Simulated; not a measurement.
A series of calculations on C2H4NO

## 1. Relaxation

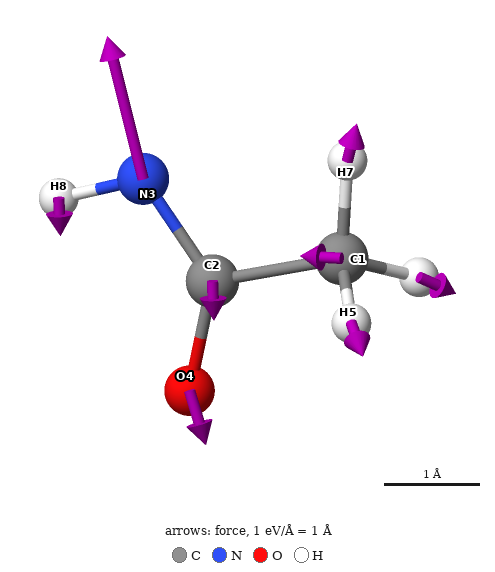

Starting geometry of C$_{2}$H$_{4}$NO (charge −1) with the computed forces as purple arrows. Style: ball-and-stick. Shown at a tilt.

The run was meant to prepare an end point of a later path (torsion) calculation, from a guessed geometry; whether the relaxed structure still is that end point isn't judged here.

All numbers below come from RKS B3LYP-D4/def2-SVP. Settings: no spin polarisation; force threshold 0.015 eV/Å; at most 40 steps.

> Is this structure relaxed? If not, where do the atoms go?

It isn't relaxed: the largest force vector, on the N atom, is 1.57 eV/Å. The final displacements follow the starting forces only in part (cosine between the two patterns 0.43). The energy falls by 0.052 eV in 5 accepted moves (6 points after the start). Largest force component: 1.4 eV/Å at the start, 0.0026 eV/Å at the end. The line search rejected the trial step at point 4 of the run, counted from 0. The atom that moves furthest after the best rigid fit is an H atom (0.064 Å). By element the largest moves are H 0.064 Å, N 0.052 Å, C 0.032 Å, O 0.029 Å. Some distances before and after: C–N 1.301 → 1.321 Å, C–H 1.092 → 1.106 Å, C–O 1.255 → 1.262 Å, H–N 1.028 → 1.034 Å. Among the angles between lasting bonds that change: C–N–H 109.8° → 104.5°, C–C–H 109.9° → 112.5°, H–C–H 108.1° → 106.1°. Cost: 16 s on 1 thread of Arm Neoverse V2, on a shared host, peak memory 0.14 GiB.

Limits of the set-up: the basis has no diffuse functions, which an anion needs.

## 2. Relaxation

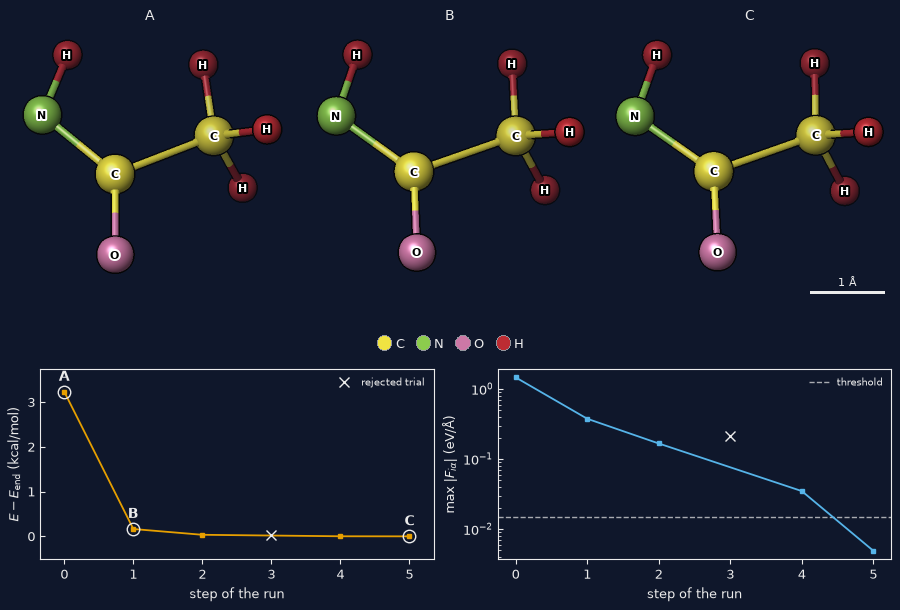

Frames of a relaxation of C2H4NO (charge −1), marked on the history of the run. A ball-and-stick model, seen from a free direction.

The run was meant to prepare an end point of a later path (torsion) calculation, from a guessed geometry; whether the relaxed structure still is that end point isn't judged here.

All numbers below come from RKS B3LYP-D4/def2-SVP. (no spin polarisation; force threshold 0.015 eV/Å; at most 40 steps)

Q: Describe the path.

A: The largest move after the best rigid fit is that of an H atom, 0.16 Å. Largest moves by element: H 0.16 Å, N 0.11 Å, O 0.06 Å, C 0.05 Å. Near-neighbour distances that change, for instance: C–C 1.550 → 1.574 Å, C–N 1.301 → 1.322 Å, C–H 1.088 → 1.107 Å. Among the angles between lasting bonds that change: C–C–N 112.4° → 119.0°, C–C–H 109.9° → 115.3°, C–C–O 117.8° → 113.7°. Over 4 accepted moves (5 points after the start) the energy falls by 3.23 kcal/mol. The largest force component goes from 1.5 to 0.0049 eV/Å. The line search rejected the trial step at point 3 of the run, counted from 0. From step 0 to 1: an H atom moves most (0.14 Å), energy −3.07 kcal/mol. From step 1 to 5: an H atom moves most (0.04 Å), energy −0.16 kcal/mol.

Limits of the set-up: the basis has no diffuse functions, which an anion needs.

## 3. Path

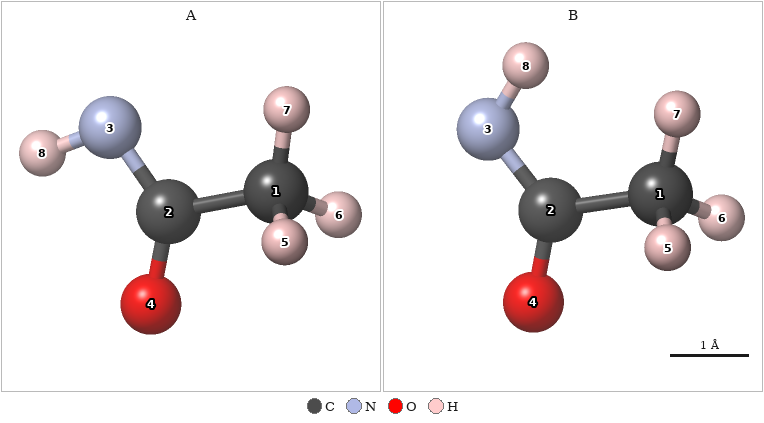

The two relaxed end points of a path for C2H4NO (charge −1). The picture is a ball-and-stick view, seen at a tilt.

All numbers below come from RKS B3LYP-D4/def2-SVP.

Settings: 7 movable images; climbing image; force threshold 0.03 eV/Å; iteration limit 60.

Start:
```xyz
8

C    -0.0770    0.9296   -0.2619
C    -0.1429   -0.5833    0.0785
N     0.9436   -1.0410    0.6735
O    -1.2080   -1.1746   -0.2497
H    -0.2269    1.0694   -1.3489
H    -0.9147    1.4553    0.2337
H     0.8778    1.3880    0.0418
H     0.7481   -2.0435    0.8329
```

End:
```xyz
8

C    -0.0353    0.7774   -0.2063
C    -0.3677   -0.7451    0.0141
N     0.5257   -1.5169    0.6095
O    -1.4975   -1.0821   -0.4144
H    -0.1283    1.0110   -1.2832
H    -0.8019    1.3896    0.3043
H     0.9646    1.0985    0.1423
H     1.3405   -0.9323    0.8337
```

**Predict the minimum-energy path and its barrier.**

Forward barrier 1.23 eV, backward barrier 0.99 eV, with image 3 at the top; the reaction energy is +0.25 eV. The motion is a rotation about the C2–N3 bond by about 180°. No bond forms or breaks between the ends. Bond angles that change up to the highest image, for instance: C2–N3–H8 104.5° → 115.2°, C2–C1–H5 109.4° → 113.5°. The band converged in 24 iterations, with a climbing image at the top. At the top, the vibrational analysis gives one imaginary mode (974i cm⁻¹), as a transition state must have.

Energies of the converged images:

| image | path (Å) | E (eV) |
| --- | --- | --- |
| 0 | 0.00 | 0.000 |
| 1 | 0.62 | 0.021 |
| 2 | 1.25 | 0.353 |
| 3 | 1.87 | 1.233 |
| 4 | 2.22 | 0.879 |
| 5 | 2.58 | 0.406 |
| 6 | 2.93 | 0.255 |
| 7 | 3.28 | 0.249 |
| 8 | 3.63 | 0.246 |

The geometry at the top of the path:

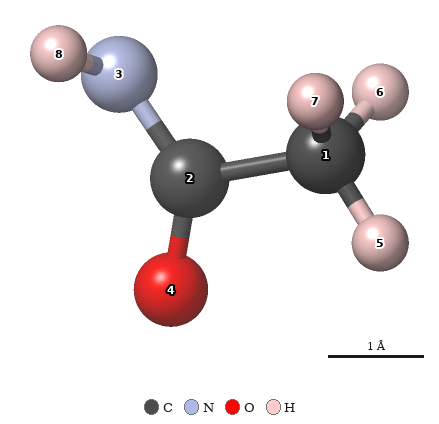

Limits of the set-up: the basis has no diffuse functions, which an anion needs.

The run took 5.3 min on 1 thread of Arm Neoverse V2, with other jobs on the host, peak memory 0.24 GiB.
